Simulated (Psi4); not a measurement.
**Excited-state calculation of C$_{2}$H$_{3}$FO**

C$_{2}$H$_{3}$FO, SMILES CC(=O)F, computed with TDA (PBE0)/def2-TZVPD, RKS (Psi4 1.11).

The geometry comes from this level: PBE0-D4/def2-TZVP.

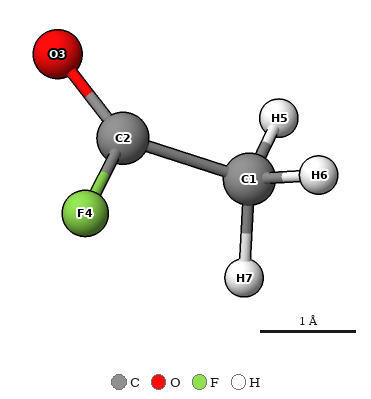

Figure 1. The input geometry (ball-and-stick view, seen at a tilt; atoms are numbered from 1 in the order of the input).

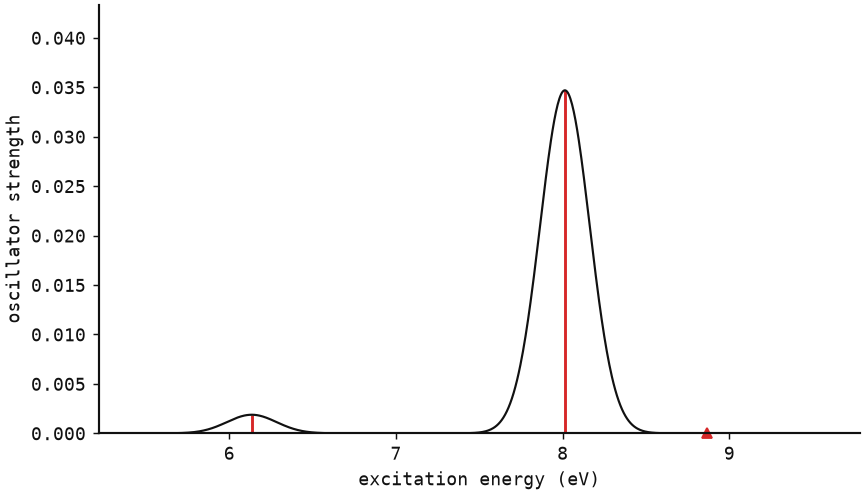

Figure 2. Computed excitations as sticks (degenerate states added up, dark ones marked on the axis), with a Gaussian envelope of 0.35 eV full width at half maximum, scaled to the tallest. Of the 3 states the lowest lies at 6.13 eV (f = 0.002); the strongest line is at 8.01 eV, or 155 nm (f = 0.035).

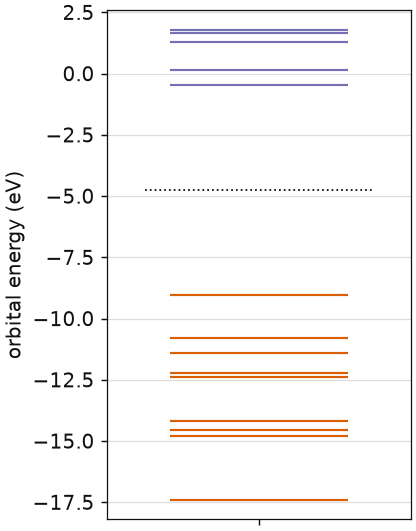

Figure 3. Orbital energies near the frontier; the dotted line parts filled from empty levels, and levels within 0.02 eV of each other stand side by side. Highest filled −9.04 eV, lowest empty −0.47 eV, 8.57 eV apart.

The input and output of the run follow.

## Input file (job.in)
```python
memory 1600 mb

molecule m {
  C      0.91710299     0.02844038     0.83835810
  C     -1.31315179    -0.06491209    -0.87037006
  O     -3.46842223    -0.31310872    -0.36239278
  F     -0.58711901     0.18449396    -3.30588688
  H      0.31240952    -0.17366583     2.79048298
  H      2.23110515    -1.47992012     0.33416027
  H      1.90807537     1.81869132     0.57562947
  units au
  symmetry c1
}

set globals {
  basis                def2-TZVPD
  puream               true
  scf_type             df
  dft_radial_points    99
  dft_spherical_points 590
  save_jk              true
}

from psi4.driver.procrouting.response.scf_response import tdscf_excitations
e_tot, wfn = energy('pbe0', return_wfn=True)
states = tdscf_excitations(wfn, states=3, tda=True)
```

Launched with:
```bash
psi4 job.in job.out -n 1
```

## Output
```
Psi4 1.11 release

   => Loading Basis Set <=

    Name: DEF2-TZVPD
    Role: ORBITAL
    Keyword: BASIS

         ---------------------------------------------------------
                                   SCF
                              RKS Reference
                        1 Threads,   1525 MiB Core
         ---------------------------------------------------------

  ==> Geometry <==

    Molecular point group: c1
    Full point group: C1

    Geometry (in Bohr), charge = 0, multiplicity = 1:

       Center              X                  Y                   Z               Mass
    ------------   -----------------  -----------------  -----------------  -----------------
         C            1.995804414386     0.057050692186     1.890620339770    12.000000000000
         C           -0.234450365614    -0.036301777814     0.181892179770    12.000000000000
         O           -2.389720805614    -0.284498407814     0.689869459770    15.994914619570
         F            0.491582414386     0.213104272186    -2.253624640230    18.998403162730
         H            1.391110944386    -0.145055517814     3.842745219770     1.007825032230
         H            3.309806574386    -1.451309807814     1.386422509770     1.007825032230
         H            2.986776794386     1.847301632186     1.627891709770     1.007825032230

  Running in c1 symmetry.

  Rotational constants: A =      0.37136  B =      0.32627  C =      0.17944 [cm^-1]
  Rotational constants: A =  11133.02122  B =   9781.26556  C =   5379.46481 [MHz]
  Nuclear repulsion =  119.233300925692618

  Charge       = 0
  Multiplicity = 1
  Electrons    = 32
  Nalpha       = 16
  Nbeta        = 16

  ==> Algorithm <==

  SCF Algorithm Type is DF.
  DIIS enabled.
  MOM disabled.
  Fractional occupation disabled.
  Guess Type is SAD.
  Energy threshold   = 1.00e-06
  Density threshold  = 1.00e-06
  Integral threshold = 1.00e-12

  ==> Primary Basis <==

  Basis Set: DEF2-TZVPD
    Blend: DEF2-TZVPD
    Number of shells: 69
    Number of basis functions: 181
    Number of Cartesian functions: 205
    Spherical Harmonics?: true
    Max angular momentum: 3

  ==> DFT Potential <==

   => LibXC <=

    Version 7.1.2

   => Composite Functional: PBE0 <=

    PBE0 Hyb-GGA Exchange-Correlation Functional

    Deriv               =              1
    GGA                 =           TRUE
    Meta                =          FALSE

    Exchange Hybrid     =           TRUE
    MP2 Hybrid          =          FALSE

   => Exchange Functionals <=

    0.7500   Perdew, Burke & Ernzerhof

   => Exact (HF) Exchange <=

    0.2500               HF

   => Correlation Functionals <=

    1.0000   Perdew, Burke & Ernzerhof

   => LibXC Density Thresholds  <==

    XC_HYB_GGA_XC_PBEH:  1.00E-15

   => Molecular Quadrature <=

    Radial Scheme          =       TREUTLER
    Pruning Scheme         =           NONE
    Nuclear Scheme         =       TREUTLER

    Blocking Scheme        =         OCTREE
    BS radius alpha        =              1
    Pruning alpha          =              1
    Radial Points          =             99
    Spherical Points       =            590
    Total Points           =         392757
    Total Blocks           =           2864
    Max Points             =            256
    Max Functions          =            179
    Weights Tolerance      =       1.00E-15

   => Loading Basis Set <=

    Name: (DEF2-TZVPD AUX)
    Role: JKFIT
    Keyword: DF_BASIS_SCF

  ==> Integral Setup <==

  DFHelper Memory: AOs need 0.095 GiB; user supplied 0.095 GiB.
  SCF_SUBTYPE=INCORE selected. In-core MEM_DF algorithm will be used.
  Using in-core AOs.

  ==> MemDFJK: Density-Fitted J/K Matrices <==

    J tasked:                   Yes
    K tasked:                   Yes
    wK tasked:                   No
    Memory [MiB]:                97
    Algorithm:                 Core
    Schwarz Cutoff:           1E-12
    Mask sparsity (%):       0.4212
    Fitting Condition:        1E-10

   => Auxiliary Basis Set <=

  Basis Set: (DEF2-TZVPD AUX)
    Blend: DEF2-UNIVERSAL-JKFIT
    Number of shells: 118
    Number of basis functions: 358
    Number of Cartesian functions: 424
    Spherical Harmonics?: true
    Max angular momentum: 4

  Cached 50.0% of DFT collocation blocks in 0.848 [GiB].

  Minimum eigenvalue in the overlap matrix is 1.3714556181E-05.
  Reciprocal condition number of the overlap matrix is 1.2031820073E-06.
    Using symmetric orthogonalization.

  ==> Pre-Iterations <==

  SCF Guess: Superposition of Atomic Densities via on-the-fly atomic UHF (no occupation information).

   -------------------------
    Irrep   Nso     Nmo
   -------------------------
     A        181     181
   -------------------------
    Total     181     181
   -------------------------

  ==> Iterations <==

                           Total Energy        Delta E     RMS |[F,P]|

   @DF-RKS iter SAD:  -252.40816132913105   -2.52408e+02   0.00000e+00
   @DF-RKS iter   1:  -252.69319004356674   -2.85029e-01   4.31017e-03 DIIS/ADIIS
   @DF-RKS iter   2:  -252.52010678859531    1.73083e-01   5.63077e-03 DIIS/ADIIS
   @DF-RKS iter   3:  -252.90560357111625   -3.85497e-01   1.62654e-03 DIIS/ADIIS
   @DF-RKS iter   4:  -252.93771780341808   -3.21142e-02   2.07043e-04 DIIS/ADIIS
   @DF-RKS iter   5:  -252.93817362864291   -4.55825e-04   7.33346e-05 DIIS
   @DF-RKS iter   6:  -252.93823057926301   -5.69506e-05   2.30181e-05 DIIS
   @DF-RKS iter   7:  -252.93823601050315   -5.43124e-06   5.90105e-06 DIIS
   @DF-RKS iter   8:  -252.93823643049566   -4.19993e-07   1.01683e-06 DIIS
   @DF-RKS iter   9:  -252.93823644687825   -1.63826e-08   1.46456e-07 DIIS
  Energy and wave function converged.

  ==> Post-Iterations <==

   Electrons on quadrature grid:
      Ntotal   =   32.0000001760 ; deviation = 1.760e-07

    Orbital Energies [Eh]
    ---------------------

    Doubly Occupied:

       1A    -24.798835     2A    -19.227761     3A    -10.393799
       4A    -10.256101     5A     -1.284602     6A     -1.112535
       7A     -0.806411     8A     -0.639196     9A     -0.542957
      10A     -0.534170    11A     -0.521558    12A     -0.454775
      13A     -0.449077    14A     -0.419601    15A     -0.395935
      16A     -0.332303

    Virtual:

      17A     -0.017308    18A      0.004784    19A      0.047588
      20A      0.061210    21A      0.065350    22A      0.083424
      23A      0.085961    24A      0.095034    25A      0.103944
      26A      0.127047    27A      0.143350    28A      0.154892
      29A      0.162240    30A      0.170084    31A      0.196739
      32A      0.206994    33A      0.224493    34A      0.239027
      35A      0.253778    36A      0.264510    37A      0.265659
      38A      0.280952    39A      0.287189    40A      0.288185
      41A      0.310253    42A      0.320983    43A      0.342284
      44A      0.346112    45A      0.348522    46A      0.377031
      47A      0.390664    48A      0.401372    49A      0.406023
      50A      0.413988    51A      0.415679    52A      0.434845
      53A      0.462326    54A      0.489598    55A      0.510715
      56A      0.527753    57A      0.553871    58A      0.569601
      59A      0.581577    60A      0.593280    61A      0.603556
      62A      0.603925    63A      0.627476    64A      0.657360
      65A      0.658698    66A      0.689165    67A      0.689318
      68A      0.704640    69A      0.717475    70A      0.739202
      71A      0.777897    72A      0.802207    73A      0.830933
      74A      0.849075    75A      0.875197    76A      0.893115
      77A      0.920367    78A      0.932999    79A      1.006860
      80A      1.053134    81A      1.103308    82A      1.119029
      83A      1.142238    84A      1.187297    85A      1.207184
      86A      1.210316    87A      1.217268    88A      1.304739
      89A      1.328631    90A      1.449422    91A      1.541741
      92A      1.582883    93A      1.671995    94A      1.742122
      95A      1.743731    96A      1.773118    97A      1.787776
      98A      1.833127    99A      1.852752   100A      1.939402
     101A      1.985615   102A      1.996590   103A      2.090436
     104A      2.101126   105A      2.151074   106A      2.214660
     107A      2.285612   108A      2.317774   109A      2.322606
     110A      2.331086   111A      2.431022   112A      2.433408
     113A      2.489635   114A      2.519284   115A      2.581256
     116A      2.620109   117A      2.682219   118A      2.762073
     119A      2.793666   120A      2.827960   121A      2.828210
     122A      2.891712   123A      3.052208   124A      3.083827
     125A      3.107741   126A      3.140735   127A      3.160766
     128A      3.165799   129A      3.183554   130A      3.268455
     131A      3.299496   132A      3.308955   133A      3.363835
     134A      3.431850   135A      3.445480   136A      3.463052
     137A      3.545564   138A      3.567747   139A      3.683582
     140A      3.771163   141A      3.833905   142A      3.897837
     143A      3.954675   144A      3.956725   145A      4.059327
     146A      4.158994   147A      4.302511   148A      4.445869
     149A      4.500624   150A      4.518984   151A      4.690629
     152A      4.837098   153A      5.133507   154A      5.185519
     155A      5.430337   156A      5.604241   157A      5.740306
     158A      6.199675   159A      6.394201   160A      6.474789
     161A      6.487846   162A      6.597421   163A      6.823028
     164A      6.873366   165A      6.882100   166A      6.909958
     167A      7.028072   168A      7.149627   169A      7.239230
     170A      7.307392   171A      7.470460   172A      7.716878
     173A      8.532531   174A      8.593080   175A      8.776904
     176A      8.967763   177A      9.303757   178A     22.543850
     179A     23.361785   180A     44.283086   181A     57.512695

    Final Occupation by Irrep:
              A
    DOCC [    16 ]
    NA   [    16 ]
    NB   [    16 ]

  @DF-RKS Final Energy:  -252.93823644687825

   => Energetics <=

    Nuclear Repulsion Energy =            119.2333009256926175
    One-Electron Energy =                -583.3607243633852022
    Two-Electron Energy =                 234.5218434241695320
    DFT Exchange-Correlation Energy =     -23.3326564333552113
    Empirical Dispersion Energy =           0.0000000000000000
    VV10 Nonlocal Energy =                  0.0000000000000000
    Total Energy =                       -252.9382364468782498

Computation Completed

Properties will be evaluated at   0.000000,   0.000000,   0.000000 [a0]

Properties computed using the SCF density matrix

 Multipole Moments:

 ------------------------------------------------------------------------------------
     Multipole            Electronic (a.u.)      Nuclear  (a.u.)        Total (a.u.)
 ------------------------------------------------------------------------------------

 L = 1.  Multiply by 2.5417464519 to convert [e a0] to [Debye]
 Dipole X            :         -2.5171403            3.5622939            1.0451536
 Dipole Y            :          0.0458327            0.0173810            0.0632137
 Dipole Z            :         -3.9940110            4.5284685            0.5344575
 Magnitude           :                                                    1.1755794

 ------------------------------------------------------------------------------------

	total time  =         29 seconds =       0.48 minutes

******************************************************************************************
**********                               WARNING                                **********
**********       The names of excited state variables changed between 1.5       **********
**********     and 1.6. For a quick solution, remove the symmetry specifier     **********
**********   from the variable name. For full details, see 'Notes on Psivars'   **********
**********                        in the documentation.                         **********
******************************************************************************************

         ---------------------------------------------------------
                         TDSCF excitation energies
         ---------------------------------------------------------

  ==> Options <==

     Residual threshold  : 1.0000e-04
     Initial guess       : denominators
     Reference           : RHF
     Solver type         : TDA (Davidson)

  ==> Requested Excitations <==

      3 singlet states with A symmetry

  ==> Seeking the lowest 3 singlet states with A symmetry

                         Generalized Davidson Solver

  ==> Options <==

    Max number of iterations        = 60
    Eigenvector tolerance           = 1.0000e-04
    Max number of expansion vectors = 600

  => Iterations <=
                           Max[D[value]]     Max[|R|]   # vectors
  DavidsonSolver iter   1:   3.29310e-01  5.99458e-02     12
  DavidsonSolver iter   2:   3.74902e-03  1.46728e-02     15
  DavidsonSolver iter   3:   4.16071e-04  7.28598e-03     18
  DavidsonSolver iter   4:   4.46016e-05  1.41256e-03     21
  DavidsonSolver iter   5:   1.77237e-06  3.77146e-04     24
  DavidsonSolver iter   6:   1.26443e-07  7.34980e-05     26      Converged

******************************************************************************************
**********                               WARNING                                **********
**********  Length-gauge rotatory strengths are **NOT** gauge-origin invariant  **********
******************************************************************************************

                                    Excitation Energy         Total Energy        Oscillator Strength             Rotatory Strength
     #   Sym: GS->ES (Trans)        au              eV              au          au (length)    au (velocity)    au (length)    au (velocity)
    ---- -------------------- --------------- --------------- --------------- --------------- --------------- --------------- ---------------
     1        A->A (1 A)       0.22544         6.13454        -252.71280       0.0019          0.0013          0.0000         -0.0000
     2        A->A (1 A)       0.29448         8.01318        -252.64376       0.0347          0.0310         -0.0000         -0.0000
     3        A->A (1 A)       0.32579         8.86519        -252.61245       0.0000          0.0003          0.0000          0.0000

Contributing excitations
Only contributions with abs(coeff) > 1.00e-01 will be printed:

Excited State    1 (1 A):   0.22544 au   202.11 nm f = 0.0019
  Sums of squares: Xssq =  1.000000e+00
     16a  ->  17a    -0.991616 (98.330%)

Excited State    2 (1 A):   0.29448 au   154.73 nm f = 0.0347
  Sums of squares: Xssq =  1.000000e+00
     16a  ->  18a     0.987695 (97.554%)
     16a  ->  19a    -0.117664 ( 1.384%)

Excited State    3 (1 A):   0.32579 au   139.86 nm f = 0.0000
  Sums of squares: Xssq =  1.000000e+00
     12a  ->  17a    -0.149740 ( 2.242%)
     14a  ->  17a    -0.983119 (96.652%)

******************************************************************************************
**********                               WARNING                                **********
**********       The names of excited state variables changed between 1.5       **********
**********     and 1.6. For a quick solution, remove the symmetry specifier     **********
**********   from the variable name. For full details, see 'Notes on Psivars'   **********
**********                        in the documentation.                         **********
******************************************************************************************

    Psi4 run time: 0:01:36.45
```

## Results in brief

```tsv
quantity	value
outcome	converged
total energy	−252.938236 hartree
basis functions	181
HOMO	−9.04 eV
LUMO	−0.47 eV
dipole moment	2.99 D
lowest excitation	6.13 eV
hardware	1 thread of Intel Xeon @ 2.70GHz, 189 GiB of memory available, shared host
wall time	99 s
peak memory	1.2 GiB
```
